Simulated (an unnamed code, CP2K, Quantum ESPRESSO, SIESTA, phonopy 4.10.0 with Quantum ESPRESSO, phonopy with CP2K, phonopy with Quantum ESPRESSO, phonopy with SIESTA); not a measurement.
# NaZr (Pm-3m): frozen phonons in the unit cell

Is this structure of NaZr (Pm-3m) stable at the zone centre, and do the programs agree?

Program: Quantum ESPRESSO 7.5. Level of theory: DFT PBE, plane waves, GBRV ultrasoft pseudopotentials (first level). Results are calculated unless marked as measured.

The structure was built from a prototype and need not be the compound's stable phase.

**1. The structure**

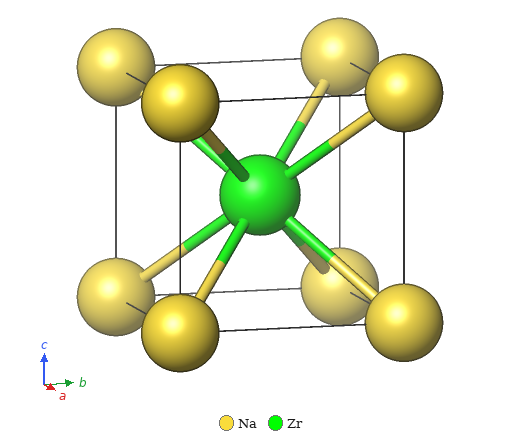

The cell as given, slightly off an axis (sodium yellow, zirconium green). Some periodic images of atoms are drawn too.

**2. A first look**

A cheap run with smearing and empty bands tells whether the crystal has a gap, which sets the smearing width and the k meshes later on.

This step: DFT PBE, scalar-relativistic, plane waves, PAW; PAW set soft_1 (unnamed code).

The input, input.yaml:

```yaml
crystal:
  lattice:
    - [3.85490464, 0.0, 0.0]
    - [0.0, 3.85490464, 0.0]
    - [0.0, 0.0, 3.85490464]
  atoms:
    - { symbol: Na, position: [0.0, 0.0, 0.0] }
    - { symbol: Zr, position: [0.5, 0.5, 0.5] }
kpoints:
  mp_grid: { grid: [6, 6, 6] }
hamiltonian:
  xc: pbe
  pseudopotentials: { kind: paw, paw: { folder: soft_1 } }
scf:
  occupations: { method: gaussian, width: 0.1 }
output:
  forces: true
  stress: true
  eigenvalues: true
```

Run with:

```bash
$ dft run input.yaml --threads 4 --pin off --max-ram 9216MiB --backend cpu --events-out ev --progress --plain --runs-dir out
```

Numbers of over 12 decimals in the logs are rounded to 6 here.

Log:

```text
Engine: dft, aarch64-unknown-linux-gnu
Pseudopotentials: kind: paw
Pseudopotential: Na, paw, valence charge 9, recommended cutoff 420 eV (normal), soft_1/Na.paw
Pseudopotential: Zr, paw, valence charge 12, recommended cutoff 420 eV (normal), soft_1/Zr.paw
Functional definition: PBE
  parameter kappa = 0.804
  parameter beta = 0.066725
  exchange = pbe_x(kappa = kappa, mu = beta*pi^2/3)
  correlation = pbe_c(beta = beta)
Crystal: 2 atoms, lattice volume = 57.285 Å³
Basis set: ecut = 420 eV, 1141 PW (Γ), exchange–correlation on 54×54×54 points (8 copies of the dense FFT grid, shifted against one another)
Bands: 15, of which v1, the nominal top of the filled ones, is band 11 counted from 1 (10 counted from 0)
Symmetry: 48 space group operations
Space group: Pm-3m (ITA 221), of the structure as read, at distance tolerance 3.9e-5 Å
k-points: 20 of 216
Non-local potential: Na, projectors of the file, l = 0: 3, l = 1: 2, l = 2: 1
[...]
E_aug_tail   = -0.000009  (compensation charges beyond the density's cutoff)
  E_ewald      = -1515.847840
  E_smearing   = -0.011641  (= −TS)
  E_closure    = -0.000000  (closes the sum)
  Σ components = -5668.263651   (vs F -5668.263651, Δ=0.00e0)
--- Forces (eV/Å), atoms counted from 1 ---
  atom   1  Na     0.00000000    -0.00000000    -0.00000000
  atom   2  Zr     0.00000000     0.00000000     0.00000000
  max |Σ_I F_I| component: 2.00e-29 eV/Å
--- Stress (GPa, compression-positive) ---
       -4.967414       0.000000       0.000000
        0.000000      -4.967414       0.000000
        0.000000       0.000000      -4.967414
  P = ⅓ Tr σ = -4.9674 GPa (-49.674 kbar)
--- Band table (eV; the first three rows and the last of 20) ---
  k-point 0: bands = [... 7 lower, -16.7939, 2.2501, 5.8720, 5.8720, 8.4884, 8.4884, 8.4884, 12.6499]
  k-point 1: bands = [... 7 lower, -16.7940, 2.5767, 5.9668, 5.9850, 8.1831, 8.1831, 8.5188, 11.3381]
  k-point 2: bands = [... 7 lower, -16.7942, 3.4461, 5.9556, 6.1736, 7.6998, 7.6998, 8.5807, 9.8955]
  k-point 19: bands = [... 7 lower, -16.8094, 5.8685, 5.8685, 5.8685, 9.2912, 9.2912, 9.7703, 9.7703]
[key lines of the parts left out:]
SCF converged after 7 iterations
Free energy (F): -5668.263651 eV
Fermi energy:    6.473211 eV
```

It took 0.52 s on 4 threads of Arm Neoverse V1, shared host; peak memory 0.29 GiB.

Worked out from the results:

```yaml
pressure: -4.967 GPa
volume_per_atom: 28.64 Å³
gap_on_the_k_mesh: 0 eV
```

No gap opens on this mesh, so smearing is kept; the start stands at -5.0 GPa.

**3. The level's own cell, Quantum ESPRESSO PBE**

A level has its own equilibrium cell, which is sought here; levels that aren't relaxed below take the first one's cell. Plane waves with GBRV ultrasoft potentials: the basis doesn't move with the atoms and converges with the cutoff.

This step: DFT PBE, plane waves, GBRV ultrasoft pseudopotentials (Quantum ESPRESSO 7.5).

The input, relax.py:

```python
import os
import numpy as np
from ase.io import read, write
from ase.calculators.espresso import Espresso, EspressoProfile
from ase.constraints import FixSymmetry
from ase.optimize import BFGS
from ase.filters import FrechetCellFilter

def calculator(label):
    return Espresso(profile=EspressoProfile(command='mpirun -n 4 pw.x -nk 4', pseudo_dir=os.path.abspath('pseudo')), directory=label,
                    pseudopotentials={'Na': 'Na.upf', 'Zr': 'Zr.upf'}, kpts=(12, 12, 12),
                    input_data=dict(ecutwfc=61.0, ecutrho=366.0, occupations='smearing', smearing='fd', degauss=0.00735, conv_thr=1e-10,
                                    mixing_beta=0.7, electron_maxstep=200, tprnfor=True, tstress=True, disk_io='none'))

atoms = read('POSCAR')
atoms.set_constraint(FixSymmetry(atoms, symprec=1e-3))
atoms.calc = calculator('relax')
opt = BFGS(FrechetCellFilter(atoms), trajectory='relax.traj')
if not opt.run(fmax=0.002, steps=80):
    raise RuntimeError('relaxation not converged')
print('cell', atoms.cell.cellpar().round(4), 'volume per atom', round(atoms.get_volume() / len(atoms), 4))
```

The input, POSCAR:

```
Na Zr
 1.0000000000000000
     3.8549046400000000    0.0000000000000000    0.0000000000000000
     0.0000000000000000    3.8549046400000000    0.0000000000000000
     0.0000000000000000    0.0000000000000000    3.8549046400000000
 Na  Zr 
   1   1
Direct
  0.0000000000000000  0.0000000000000000  0.0000000000000000
  0.5000000000000000  0.5000000000000000  0.5000000000000000
```

Run with:

```bash
$ python relax.py
```

Log:

```text
[clock times left out]
Step          Energy          fmax
BFGS:    0    -2644.297215        0.855511
BFGS:    1    -2644.326923        0.770229
BFGS:    2    -2644.433493        0.175242
BFGS:    3    -2644.438214        0.025044
BFGS:    4    -2644.438293        0.000674
cell [ 3.6583  3.6583  3.6583 90.     90.     90.    ] volume per atom 24.4796
```

Relaxation path:

| step | energy less that of the first step (eV) | volume (Å³) |
| --- | --- | --- |
| 1 | 0.0000 | 57.29 |
| 2 | -0.0297 | 56.24 |
| 3 | -0.1363 | 47.66 |
| 4 | -0.1410 | 49.15 |
| 5 | -0.1411 | 48.96 |

| conventional cell, symmetrised | before | after | change |
| --- | --- | --- | --- |
| a (Å) | 3.855 | 3.658 | -5.1 % |
| b (Å) | 3.855 | 3.658 | -5.1 % |
| c (Å) | 3.855 | 3.658 | -5.1 % |
| volume (Å³/atom) | 28.64 | 24.48 | -14.5 % |

Final coordinates:

```xyz
2
Lattice="3.6583 0.0000 0.0000 0.0000 3.6583 0.0000 0.0000 0.0000 3.6583" Properties=species:S:1:pos:R:3 pbc="T T T"
Na    0.0000    0.0000    0.0000
Zr    1.8291    1.8291    1.8291
```

Worked out from the results:

```
volume per atom : 24.48 Å³
```

The cutoff is raised for this step, since the stress converges more slowly than the forces and a low one would shrink the cell.

**4. Forces on displaced atoms, Quantum ESPRESSO PBE (own cell)**

At the zone centre all cells move alike, so single atoms of the unit cell are moved, by 0.02 Å along the few directions that symmetry leaves unlike.

The input, forces.py:

```python
import os
import numpy as np
from ase.io import read, write
from ase.calculators.espresso import Espresso, EspressoProfile
from glob import glob

def calculator(label):
    return Espresso(profile=EspressoProfile(command='mpirun -n 4 pw.x -nk 4', pseudo_dir=os.path.abspath('pseudo')), directory=label,
                    pseudopotentials={'Na': 'Na.upf', 'Zr': 'Zr.upf'}, kpts=(12, 12, 12),
                    input_data=dict(ecutwfc=45.0, ecutrho=270.0, occupations='smearing', smearing='fd', degauss=0.00735, conv_thr=1e-10,
                                    mixing_beta=0.7, electron_maxstep=200, tprnfor=True, tstress=False, disk_io='none'))

forces = []
for name in sorted(glob('POSCAR-*')):
    atoms = read(name, format='vasp')
    atoms.calc = calculator(name.replace('POSCAR', 'disp'))
    forces.append(atoms.get_forces())
    print(name, 'energy', round(atoms.get_potential_energy(), 6), 'eV  largest force', round(float(abs(forces[-1]).max()), 5), 'eV/A', flush=True)
np.save('forces.npy', np.array(forces))
```

The input, POSCAR:

```
Na Zr
 1.0000000000000000
     3.6582903000000018    0.0000000000000000    0.0000000000000000
     0.0000000000000000    3.6582903000000018    0.0000000000000000
     0.0000000000000000    0.0000000000000000    3.6582903000000018
 Na  Zr 
   1   1
Direct
  0.0000000000000000  0.0000000000000000  0.0000000000000000
  0.5000000000000000  0.5000000000000000  0.5000000000000000
```

The input, displace.py:

```python
import phonopy
from phonopy.interface.calculator import read_crystal_structure, write_supercells_with_displacements

cell, info = read_crystal_structure('POSCAR', interface_mode='vasp')
ph = phonopy.Phonopy(cell, supercell_matrix=[1, 1, 1], primitive_matrix='P')
ph.generate_displacements(distance=0.02)
write_supercells_with_displacements('vasp', ph.supercell, ph.supercells_with_displacements)
ph.save('phonopy_disp.yaml')
print(len(ph.supercells_with_displacements), 'displaced supercells of', len(ph.supercell), 'atoms')
```

Run with:

```bash
$ python displace.py
$ python forces.py
```

Log:

```text
POSCAR-001 energy -2644.434924 eV  largest force 0.06707 eV/A
POSCAR-002 energy -2644.434924 eV  largest force 0.06707 eV/A
```

The largest force component is 0.067 eV/Å. The forces are taken at 45 Ry, well under the cutoff of the relaxation, so they carry a larger basis error.

**5. Force constants by phonopy, Quantum ESPRESSO PBE (own cell)**

Forces over shifts give the constants, symmetry fills in the rest, and the drift of the forces is removed so that the acoustic modes vanish at Γ.

The input, phonons.py:

```python
import numpy as np
import phonopy

ph = phonopy.load('phonopy_disp.yaml', produce_fc=False, is_nac=False)
f = np.load('forces.npy')
ph.forces = f - f.mean(axis=1, keepdims=True)
ph.produce_force_constants()
ph.symmetrize_force_constants()
ph.run_qpoints([[0, 0, 0]])
print('THz', np.round(ph.qpoints.frequencies[0], 3))
ph.set_irreps([0, 0, 0], degeneracy_tolerance=0.05)
ph.show_irreps()
```

Run with:

```bash
$ python phonons.py
```

Log:

```text
THz [0.    0.    0.    6.681 6.681 6.681]

-------------------------------
  Irreducible representations
-------------------------------
q-point: [0. 0. 0.]
Point group: m-3m
Point group at q-point: m-3m

Original rotation matrices:

     1         2         3         4         5         6
 --------  --------  --------  --------  --------  --------
  1  0  0  -1  0  0   0 -1  0   0  1  0  -1  0  0   1  0  0
  0  1  0   0 -1  0   1  0  0  -1  0  0   0 -1  0   0  1  0
  0  0  1   0  0 -1   0  0  1   0  0 -1   0  0  1   0  0 -1

     7         8         9        10        11        12
 --------  --------  --------  --------  --------  --------
  0  1  0   0 -1  0   1  0  0  -1  0  0   0 -1  0   0  1  0
 -1  0  0   1  0  0   0 -1  0   0  1  0  -1  0  0   1  0  0
  0  0  1   0  0 -1   0  0 -1   0  0  1   0  0 -1   0  0  1

    13        14        15        16        17        18
 --------  --------  --------  --------  --------  --------
 -1  0  0   1  0  0   0  1  0   0 -1  0   0  0  1   0  0 -1
  0  1  0   0 -1  0   1  0  0  -1  0  0   1  0  0  -1  0  0
  0  0 -1   0  0  1   0  0 -1   0  0  1   0  1  0   0 -1  0

    19        20        21        22        23        24
 --------  --------  --------  --------  --------  --------
  0  0  1   0  0 -1   0  0  1   0  0 -1   0  0  1   0  0 -1
  0 -1  0   0  1  0  -1  0  0   1  0  0   0  1  0   0 -1  0
  1  0  0  -1  0  0   0 -1  0   0  1  0  -1  0  0   1  0  0

    25        26        27        28        29        30
 --------  --------  --------  --------  --------  --------
  0  0 -1   0  0  1   0  0 -1   0  0  1   0  0 -1   0  0  1
  1  0  0  -1  0  0   0 -1  0   0  1  0  -1  0  0   1  0  0
  0 -1  0   0  1  0  -1  0  0   1  0  0   0  1  0   0 -1  0

    31        32        33        34        35        36
 --------  --------  --------  --------  --------  --------
  0  0 -1   0  0  1   0  1  0   0 -1  0   1  0  0  -1  0  0
[...]
37        38        39        40        41        42
 --------  --------  --------  --------  --------  --------
[...]
43        44        45        46        47        48
 --------  --------  --------  --------  --------  --------
[...]
Transformation matrix:

 1.000  0.000  0.000
 0.000  1.000  0.000
 0.000  0.000  1.000

Rotation matrices after transformation matrix:

     E         i        C4        S4       C4^2       sgh
 --------  --------  --------  --------  --------  --------
[...]
C4        S4       C4^2       sgh       C2        sgd
 --------  --------  --------  --------  --------  --------
[...]
C4^2       sgh       C2        sgd       C3        S6
 --------  --------  --------  --------  --------  --------
[...]
C2        sgd       C3        S6        C4        S4
 --------  --------  --------  --------  --------  --------
[...]
C3        S6        C2        sgd       C3        S6
 --------  --------  --------  --------  --------  --------
[...]
C4        S4        C3        S6        C4        S4
 --------  --------  --------  --------  --------  --------
[...]
0  1  0   0 -1  0   0  0  1   0  0 -1   0  0  1   0  0 -1
  1  0  0  -1  0  0   1  0  0  -1  0  0   0 -1  0   0  1  0

    C3        S6        C2        sgd       C3        S6
 --------  --------  --------  --------  --------  --------
  0 -1  0   0  1  0  -1  0  0   1  0  0   0 -1  0   0  1  0
  0  0  1   0  0 -1   0  0  1   0  0 -1   0  0 -1   0  0  1
 -1  0  0   1  0  0   0  1  0   0 -1  0   1  0  0  -1  0  0

    C2        sgd       C3        S6        C4        S4
 --------  --------  --------  --------  --------  --------
 -1  0  0   1  0  0   0  1  0   0 -1  0   1  0  0  -1  0  0
  0  0 -1   0  0  1   0  0 -1   0  0  1   0  0 -1   0  0  1
  0 -1  0   0  1  0  -1  0  0   1  0  0   0  1  0   0 -1  0

Character table:

  1 (   0.000): T1u
    ( 3,   0.0) ( 3, 180.0) ( 1,   0.0) ( 1, 180.0) ( 1, 180.0) ( 1,   0.0)
    ( 1,   0.0) ( 1, 180.0) ( 1, 180.0) ( 1,   0.0) ( 1, 180.0) ( 1,   0.0)
    ( 1, 180.0) ( 1,   0.0) ( 1, 180.0) ( 1,   0.0) ( 0,   0.0) ( 0,   0.0)
    ( 1, 180.0) ( 1,   0.0) ( 0,   0.0) ( 0,   0.0) ( 1,   0.0) ( 1, 180.0)
    ( 0,   0.0) ( 0,   0.0) ( 1, 180.0) ( 1,   0.0) ( 0,   0.0) ( 0,   0.0)
    ( 1,   0.0) ( 1, 180.0) ( 0,   0.0) ( 0,   0.0) ( 1,   0.0) ( 1, 180.0)
    ( 0,   0.0) ( 0,   0.0) ( 1, 180.0) ( 1,   0.0) ( 0,   0.0) ( 0,   0.0)
    ( 1, 180.0) ( 1,   0.0) ( 0,   0.0) ( 0,   0.0) ( 1,   0.0) ( 1, 180.0)

  4 (   6.681): T1u
    ( 3,   0.0) ( 3, 180.0) ( 1,   0.0) ( 1, 180.0) ( 1, 180.0) ( 1,   0.0)
    ( 1,   0.0) ( 1, 180.0) ( 1, 180.0) ( 1,   0.0) ( 1, 180.0) ( 1,   0.0)
    ( 1, 180.0) ( 1,   0.0) ( 1, 180.0) ( 1,   0.0) ( 0,   0.0) ( 0,   0.0)
    ( 1, 180.0) ( 1,   0.0) ( 0,   0.0) ( 0,   0.0) ( 1,   0.0) ( 1, 180.0)
    ( 0,   0.0) ( 0,   0.0) ( 1, 180.0) ( 1,   0.0) ( 0,   0.0) ( 0,   0.0)
    ( 1,   0.0) ( 1, 180.0) ( 0,   0.0) ( 0,   0.0) ( 1,   0.0) ( 1, 180.0)
    ( 0,   0.0) ( 0,   0.0) ( 1, 180.0) ( 1,   0.0) ( 0,   0.0) ( 0,   0.0)
    ( 1, 180.0) ( 1,   0.0) ( 0,   0.0) ( 0,   0.0) ( 1,   0.0) ( 1, 180.0)
```

Worked out from the results:

```
highest optical zone-centre mode (no LO-TO term) : 222.8 cm⁻¹
lowest optical zone-centre mode                  : 222.8 cm⁻¹
```

No LO-TO term; unit eigenvectors of the mass-weighted matrix. Modes at Γ, with each element's share of the kinetic energy:

| mode | frequency (cm⁻¹) | symmetry | Na % | Zr % |
| --- | --- | --- | --- | --- |
| 1 | 0.0 | T1u | 20 | 80 |
| 2 | 0.0 | T1u | 20 | 80 |
| 3 | 0.0 | T1u | 20 | 80 |
| 4 | 222.8 | T1u | 80 | 20 |
| 5 | 222.8 | T1u | 80 | 20 |
| 6 | 222.8 | T1u | 80 | 20 |

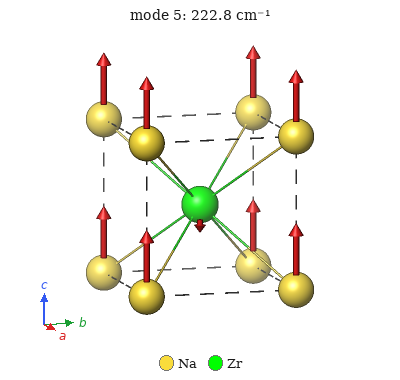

Displacement patterns of mode 5 at Γ; arrows are exaggerated. Some periodic images of atoms are drawn too.

The lowest optical mode at Γ lies at 223 cm⁻¹.

**6. Forces on displaced atoms, SIESTA PBE TZP**

Strictly confined atomic orbitals (TZP) keep the basis small; forces then carry an error of the basis and a ripple from the real-space grid.

This step: DFT PBE, numerical atomic orbitals (TZP), PseudoDojo norm-conserving pseudopotentials converted to PSML (SIESTA 5.4.2).

The input, forces.py:

```python
import os
import numpy as np
from ase.io import read, write
from ase.units import Rydberg
from ase.calculators.siesta import Siesta
from ase.calculators.siesta.parameters import Species
from glob import glob

def calculator(label):
    return Siesta(label='siesta', directory=label, command='mpirun -n 4 siesta < PREFIX.fdf > PREFIX.out', xc='PBE', basis_set='TZP',
                  energy_shift=0.002 * Rydberg, mesh_cutoff=800 * Rydberg, spin='non-polarized', pseudo_path=os.path.abspath('pseudo'), symlink_pseudos=True,
                  species=[Species(symbol=e, basis_set='TZP', pseudopotential=e + '.psml') for e in ['Na', 'Zr']],
                  fdf_arguments={'kgrid.MonkhorstPack': ['12 0 0 0.0', '0 12 0 0.0', '0 0 12 0.0'], 'SCF.DM.Tolerance': 1e-6, 'MaxSCFIterations': 200, 'SCF.MustConverge': True,
                                 'ElectronicTemperature': '0.1 eV', 'SCF.Mixer.Weight': 0.2, 'SCF.Mixer.History': 8, 'Diag.ParallelOverK': True,
                                 'Grid.CellSampling': ['0.5 0.5 0.0', '0.5 0.0 0.5', '0.0 0.5 0.5']})

forces = []
for name in sorted(glob('POSCAR-*')):
    atoms = read(name, format='vasp')
    atoms.calc = calculator(name.replace('POSCAR', 'disp'))
    forces.append(atoms.get_forces())
    print(name, 'energy', round(atoms.get_potential_energy(), 6), 'eV  largest force', round(float(abs(forces[-1]).max()), 5), 'eV/A', flush=True)
np.save('forces.npy', np.array(forces))
```

POSCAR is that of step 4.

displace.py is that of step 4.

Run with:

```bash
$ python displace.py
$ python forces.py
```

Log:

```text
POSCAR-001 energy -2619.155802 eV  largest force 0.07263 eV/A
POSCAR-002 energy -2619.155806 eV  largest force 0.07273 eV/A
```

Numbers from this step:

| Property | Result |
| --- | --- |
| net force left over, by displaced cell | 1.10e-4, 2.00e-4 eV/Å |

The largest force component is 0.073 eV/Å.

[end of part 1 of 2]

[Host names and launcher messages were left out of these logs when they were recorded.]

[Logs are printed without paths, hosts, clocks, repeated set-up lines and the standing remarks that a program may print on its own settings, such as how far it seeks lower states.]

[Hosts, paths, dates, database ids (printed as entryN), source tags and the programs' standing remarks are cut or masked in the printed files.]
